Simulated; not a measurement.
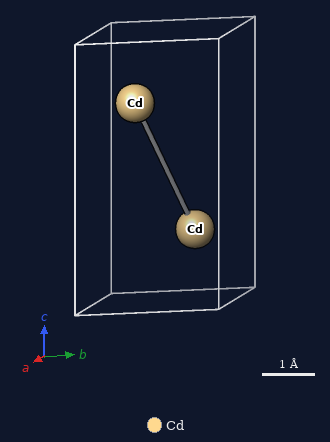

The structure as given in the input (ball-and-stick view of the cell of the calculation, seen slightly off an axis). An atom can appear more than once, as a periodic image. Near neighbours in the periodic cell (some may lie outside the picture): Cd has 12 Cd at 2.88 to 3.12 Å.

**Cd: geometry relaxation (part 1 of 2)**

System: Cd (P6₃/mmc, 2 atoms in the cell).
Method: DFT, LDA, PAW with the program's default frozen-core files, scalar-relativistic, no spin polarisation.

Its volume is 0.95 times that of the source entry. It belongs to a series of runs on one base structure; here: shape and atoms relaxed at 0.95 of the volume.

### Input
```yaml
crystal:
  lattice:
    - [2.8760628894, 0.0, 0.0]
    - [-1.4380314447, 2.4907435251, 0.0]
    - [0.0, 0.0, 5.2772548028]
  atoms:
    - { symbol: Cd, position: [0.3333333333, 0.6666666667, 0.25] }
    - { symbol: Cd, position: [0.6666666667, 0.3333333333, 0.75] }
kpoints:
  mp_grid: { grid: [16, 16, 9] }
scf:
  occupations: { method: fermi_dirac, width: 0.1 }
hamiltonian:
  xc: lda
  pseudopotentials: { kind: paw }
output:
  forces: true
  stress: true
  write_density: true
  write_potential: true
  elf: true
  volumetric_format: npy
relax:
  f_tol: 0.005
  max_steps: 30
  cell: { stress_tol: 0.04, fix: [volume] }
```

Run as:
```bash
dft run input.yaml --threads 1 --pin off --max-ram 2048MiB --backend cpu --events-out ev --progress --plain --runs-dir out
```

### Output
```
Engine: dft, x86_64-unknown-linux-gnu
Pseudopotentials: kind: paw
Pseudopotential: Cd, paw, valence charge 20, recommended cutoff 420 eV (normal), Cd.paw
Functional definition: SPW92
  exchange = slater_x
  correlation = pw_c
Crystal: 2 atoms, lattice volume = 37.804 Å³
Basis set: ecut = 420 eV, 737 PW (Γ)
Bands: 24, of which v1, the nominal top of the filled ones, is band 20 counted from 1 (19 counted from 0)
Symmetry: 24 space group operations
Space group: P63/mmc (ITA 194), of the structure as read, at distance tolerance 3.4e-5 Å
k-points: 150 of 2304
Non-local potential: Cd, projectors of the file, l = 0: 3, l = 1: 2, l = 2: 2, l = 3: 1
PAW form: soft (Blöchl's): semilocal exchange-correlation on the pseudo side does not see the compensation charge
PAW frozen core: Cd, regenerated for the run's functional, and the local potential with it (the file was generated under x = pbe(κ = 0.804, μ = 0.2195149727645171), c = pbe(β = 0.06672455060314922))
PAW one-centre angular grid: Cd, 590 points (default); XC on 64 Gauss nodes
Initial density: superposition of atomic densities (neutral atoms: chi_scale 0, normalization atom), corrected by the library's trained network
Initial wavefunctions: pseudopotential atomic-orbital guess
Functional: x = slater, c = lda
SCF iter   1: F=—  HF=-16235.767777 eV  |F-HF|=—  |Δ(HF+E_count)|=         —  Δρ=1.05e-2  dr2=2.95e-2  ethr=1.77e-3  ⟨swp⟩=5.5  Hψ=13751  notcnv=0
preconditioner: auto → Kerker (q_TF=auto, 2.754 Å⁻¹)  [metal: Δε(μ)=0.045 eV  Ē_g=13.930 eV  σ=0.100 eV  W_gap=0.11  n_scr=10 (ndim 8)  ℏωp=29.6 eV  f_vac=0.000  D(μ)=0.28/eV (n_scr^D=0)]
SCF iter   2: F=—  HF=-16235.758715 eV  |F-HF|=—  |Δ(HF+E_count)|=   9.06e-3  Δρ=3.39e-3  dr2=2.75e-3  ethr=7.37e-5  ⟨swp⟩=2.8  Hψ=7730  notcnv=0
SCF iter   3: F=—  HF=-16235.757887 eV  |F-HF|=—  |Δ(HF+E_count)|=   8.28e-4  Δρ=1.07e-3  dr2=1.62e-4  ethr=6.89e-6  ⟨swp⟩=2.0  Hψ=5118  notcnv=0
SCF iter   4: F=—  HF=-16235.757870 eV  |F-HF|=—  |Δ(HF+E_count)|=   1.71e-5  Δρ=1.05e-4  dr2=4.21e-6  ethr=4.04e-7  ⟨swp⟩=2.5  Hψ=6249  notcnv=0
SCF iter   5: F=—  HF=-16235.757879 eV  |F-HF|=—  |Δ(HF+E_count)|=   9.21e-6  Δρ=2.16e-5  dr2=2.28e-7  ethr=1.05e-8  ⟨swp⟩=2.2  Hψ=4651  notcnv=0
SCF iter   6: F=-16235.757879 eV  HF=-16235.757879 eV  |F-HF|=1.18e-8  |Δ(HF+E_count)|=   5.63e-8  Δρ=7.62e-6  dr2=1.53e-8  ethr=2.50e-10  ⟨swp⟩=6.8  Hψ=18347  notcnv=0
SCF 1 converged in 6 iterations: F = -16235.757879 eV  dr2 = 1.53e-8
  greatest PAW one-centre occupation: 1.000 electrons in one spin orbital (limit 2), on the Cd atom at site 1 (counted from 0), in its partial waves of l = 0
relax step   1: F+E_penalty+E_count = -16235.75787908 eV  Δ(F+E_penalty+E_count) = +0.000e0 eV  max|allowed force component| = 1.480e-16 eV/Å  Δτ_max = 0.0000 Å  P = +4.392 GPa  Ω = 37.804 Å³  fix = [volume]  reactions: volume +4.392 GPa  (6 SCF iters, dr2 threshold 1.00e-7 eV, accepted)
Basis set: ecut = 420 eV, 725 PW (Γ)
Initial density: handed on by an earlier stage of this run
Initial wavefunctions: those handed on with the density
iter 1 solved again at ethr=3.74e-7 eV; its pass at ethr=3.10e-3 eV (dr2=1.50e-4 eV) is discarded
SCF iter   1: F=—  HF=-16235.759874 eV  |F-HF|=—  |Δ(HF+E_count)|=         —  Δρ=5.65e-4  dr2=1.32e-4  ethr=3.74e-7  ⟨swp⟩=2.0  Hψ=20308  notcnv=0
preconditioner: auto → Kerker (q_TF=auto, 2.754 Å⁻¹)  [metal: Δε(μ)=0.083 eV  Ē_g=14.011 eV  σ=0.100 eV  W_gap=0.20  n_scr=10 (ndim 8)  ℏωp=29.6 eV  f_vac=0.000  D(μ)=0.25/eV (n_scr^D=0)]
SCF iter   2: F=—  HF=-16235.759855 eV  |F-HF|=—  |Δ(HF+E_count)|=   1.86e-5  Δρ=3.84e-4  dr2=6.57e-5  ethr=3.30e-7  ⟨swp⟩=1.0  Hψ=3600  notcnv=0
SCF iter   3: F=—  HF=-16235.759836 eV  |F-HF|=—  |Δ(HF+E_count)|=   1.89e-5  Δρ=5.64e-5  dr2=1.57e-6  ethr=1.64e-7  ⟨swp⟩=1.8  Hψ=3790  notcnv=0
SCF iter   4: F=-16235.759836 eV  HF=-16235.759836 eV  |F-HF|=4.92e-8  |Δ(HF+E_count)|=   4.48e-7  Δρ=1.61e-5  dr2=7.69e-8  ethr=5.00e-10  ⟨swp⟩=7.4  Hψ=20757  notcnv=0
SCF 2 converged in 4 iterations: F = -16235.759836 eV  dr2 = 7.69e-8
relax step   2: F+E_penalty+E_count = -16235.75983592 eV  Δ(F+E_penalty+E_count) = -1.957e-3 eV  max|allowed force component| = 6.476e-17 eV/Å  Δτ_max = 0.0000 Å  P = +4.097 GPa  Ω = 37.804 Å³  energy of the carried Pulay correction = -1.016e-5 eV  fix = [volume]  reactions: volume +4.097 GPa  (4 SCF iters, dr2 threshold 2.00e-7 eV, accepted)
iter 1 solved again at ethr=3.93e-9 eV; its pass at ethr=3.10e-3 eV (dr2=1.57e-6 eV) is discarded
SCF iter   1: F=—  HF=-16235.759849 eV  |F-HF|=—  |Δ(HF+E_count)|=         —  Δρ=4.78e-5  dr2=1.14e-6  ethr=3.93e-9  ⟨swp⟩=2.7  Hψ=17467  notcnv=0
preconditioner: auto → Kerker (q_TF=auto, 2.754 Å⁻¹)  [metal: Δε(μ)=0.076 eV  Ē_g=14.008 eV  σ=0.100 eV  W_gap=0.19  n_scr=10 (ndim 8)  ℏωp=29.6 eV  f_vac=0.000  D(μ)=0.25/eV (n_scr^D=0)]
SCF iter   2: F=—  HF=-16235.759849 eV  |F-HF|=—  |Δ(HF+E_count)|=   1.75e-7  Δρ=3.39e-5  dr2=5.86e-7  ethr=2.86e-9  ⟨swp⟩=1.0  Hψ=3600  notcnv=0
SCF iter   3: F=-16235.759848 eV  HF=-16235.759848 eV  |F-HF|=1.48e-9  |Δ(HF+E_count)|=   1.91e-7  Δρ=2.62e-6  dr2=1.79e-9  ethr=4.36e-11  ⟨swp⟩=5.2  Hψ=19538  notcnv=0
SCF 3 converged in 3 iterations: F = -16235.759848 eV  dr2 = 1.79e-9
relax step   3: F+E_penalty+E_count = -16235.75984838 eV  Δ(F+E_penalty+E_count) = -1.247e-5 eV  max|allowed force component| = 2.405e-16 eV/Å  Δτ_max = 0.0000 Å  P = +4.075 GPa  Ω = 37.804 Å³  energy of the carried Pulay correction = -1.109e-5 eV  fix = [volume]  reactions: volume +4.075 GPa  (3 SCF iters, dr2 threshold 1.74e-8 eV, accepted)
Initial wavefunctions: pseudopotential atomic-orbital guess (no wavefunctions were taken with the density)
iter 1 solved again at ethr=6.37e-10 eV; its pass at ethr=3.10e-3 eV (dr2=2.55e-7 eV) is discarded
SCF iter   1: F=—  HF=-16235.759856 eV  |F-HF|=—  |Δ(HF+E_count)|=         —  Δρ=1.69e-5  dr2=1.58e-8  ethr=6.37e-10  ⟨swp⟩=4.1  Hψ=24687  notcnv=0
SCF iter   2: F=—  HF=-16235.759855 eV  |F-HF|=—  |Δ(HF+E_count)|=   3.54e-7  Δρ=8.96e-6  dr2=4.51e-9  ethr=3.96e-11  ⟨swp⟩=1.0  Hψ=3600  notcnv=0
SCF iter   3: F=—  HF=-16235.759855 eV  |F-HF|=—  |Δ(HF+E_count)|=   2.84e-9  Δρ=4.80e-7  dr2=5.26e-11  ethr=1.13e-11  ⟨swp⟩=2.0  Hψ=6608  notcnv=0
SCF iter   4: F=—  HF=-16235.759855 eV  |F-HF|=—  |Δ(HF+E_count)|=  1.27e-11  Δρ=1.61e-7  dr2=1.29e-11  ethr=1.00e-12  ⟨swp⟩=4.9  Hψ=13887  notcnv=0
SCF iter   5: F=-16235.759855 eV  HF=-16235.759855 eV  |F-HF|=1.82e-12  |Δ(HF+E_count)|=  1.82e-12  Δρ=2.92e-8  dr2=3.65e-13  ethr=1.00e-12  ⟨swp⟩=4.6  Hψ=12215  notcnv=0
SCF 4 converged in 5 iterations: F = -16235.759855 eV  dr2 = 3.65e-13
relax step   4: F+E_penalty+E_count = -16235.75985519 eV  Δ(F+E_penalty+E_count) = -6.804e-6 eV  max|allowed force component| = 2.544e-16 eV/Å  Δτ_max = 0.0000 Å  P = +4.075 GPa  Ω = 37.804 Å³  fix = [volume]  reactions: volume +4.075 GPa  stress off target by 4.55e-3 GPa on what of the cell is left free  SCF on the basis re-selected at this cell (its energy is not comparable with the rows above)  (5 SCF iters)
```

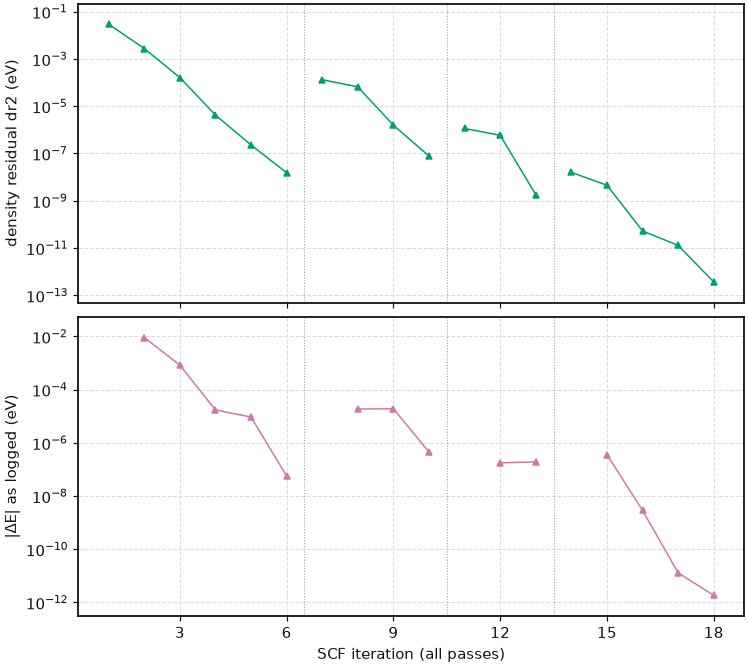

Convergence of the self-consistent field: density residual dr2 and size of the energy change against the SCF iteration. The dotted lines part the SCF passes of the relaxation: geometry steps, rejected trials and re-solves on a re-selected basis. The passes take 6, 4, 3 and 5 iterations.

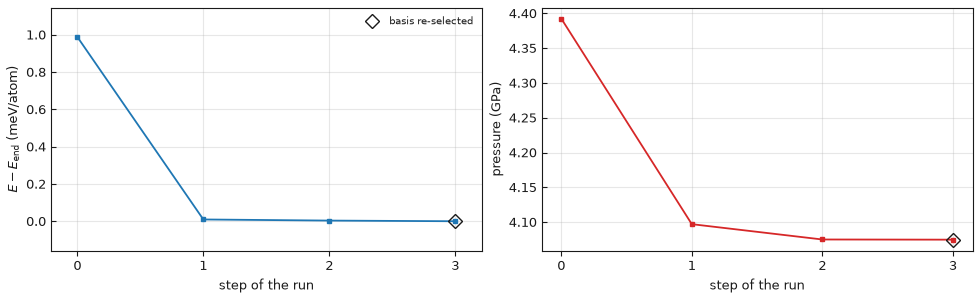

Progress of the relaxation, step by step (the first geometry is step 0 here and step 1 in the log).

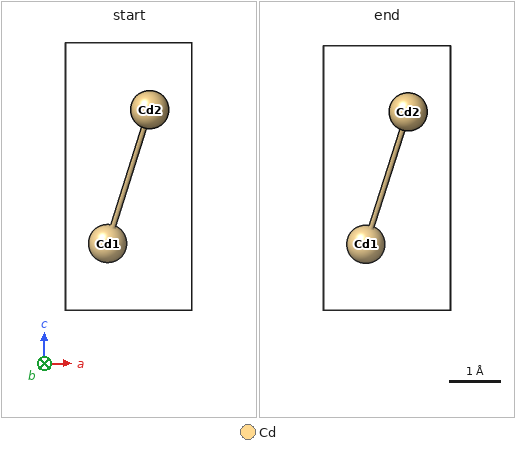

Before (left) and after (right) the relaxation, at one scale (ball-and-stick view of the cell of the calculation, along the b axis). No atom moves by more than 0.005 Å relative to the cell. The drawn cell changes at constant volume: a = b 2.876 → 2.892 Å (+0.6 %), c 5.277 → 5.219 Å (−1.1 %). Among the contacts that change: Cd1–Cd2 3.118 → 3.098 Å, Cd1–Cd1 2.876 → 2.892 Å. The space group stays P6_3/mmc (No. 194). After 2 geometry steps the energy has fallen by 1.0 meV per atom. All forces vanish by symmetry, so only the cell relaxes. The pressure goes from 4.39 to 4.07 GPa. A last SCF at the same geometry on a re-selected plane-wave basis shifts the energy by next to nothing (0.0 meV per atom). (Atoms are counted from 1 in the order of the input.)

```
basis re-selected at this cell: Δ(F+E_penalty+E_count) = -6.804e-6 eV, ΔP = -0.000 GPa vs the last step (what re-selecting the basis moved, of the pressure what is left beyond the Pulay correction that the steps carried, after the strain that the cell walked since its last selection, with what the two solves' SCF thresholds leave and, on support functions, any second-order correction that the steps lacked; it is no measure of the basis error at this ecutwfc). This SCF's stress stands 4.55e-3 GPa from its target on what of the cell is left free (relax.cell.stress_tol is 4.00e-2 GPa) and its largest allowed force component is 2.54e-16 eV/Å (relax.f_tol is 5.00e-3 eV/Å): within both
SCF converged after 5 iterations
Free energy (F): -16235.759855 eV
Harris-Foulkes:  -16235.759855 eV  (|F-HF|=1.82e-12)
Internal energy: -16235.750282 eV  (E = F + TS)
E sigma→0 (E₀):  -16235.755068 eV
Entropy (-TS):   -0.009573 eV (-4.787 meV/atom)
Fermi energy:    17.105732 eV
--- Per-component energies (eV) ---
  E_band       = -705.072569
  E_kinetic    = 1012.915160
  E_local      = -5423.117045  (includes V_loc(G=0)·N_el)
  E_nonlocal   = 78.434058
  E_hartree    = 2575.267645
  E_xc         = -353.899706
  E_vxc        = -446.520338  (∫ρ·V_xc dr)
  E_paw        = -7891.415648  (= ΣΔE_a)
  E_vpaw       = -1077.319721  (= ΣTr[D̂ρ^β])
  E_aug_tail   = 0.000021  (compensation charges beyond the density's cutoff)
  E_ewald      = -6235.467904
  E_core_change = 1.533138  (= ΣΔE_core)
  E_smearing   = -0.009573  (= −TS)
  E_closure    = 0.000000  (closes the sum)
  Σ components = -16235.759855   (vs F -16235.759855, Δ=0.00e0)
--- Forces (eV/Å), atoms counted from 1 ---
  atom   1  Cd     0.00000000     0.00000000     0.00000000
  atom   2  Cd     0.00000000    -0.00000000    -0.00000000
  max |Σ_I F_I| component: 5.55e-17 eV/Å
```

Time and hardware: the run behind this (2 atoms in its input) took 9.7 s of wall time on one thread of Intel Xeon 6975P-C (Granite Rapids), with a peak memory of 0.43 GiB. The host was shared with other jobs. The program was a development build.
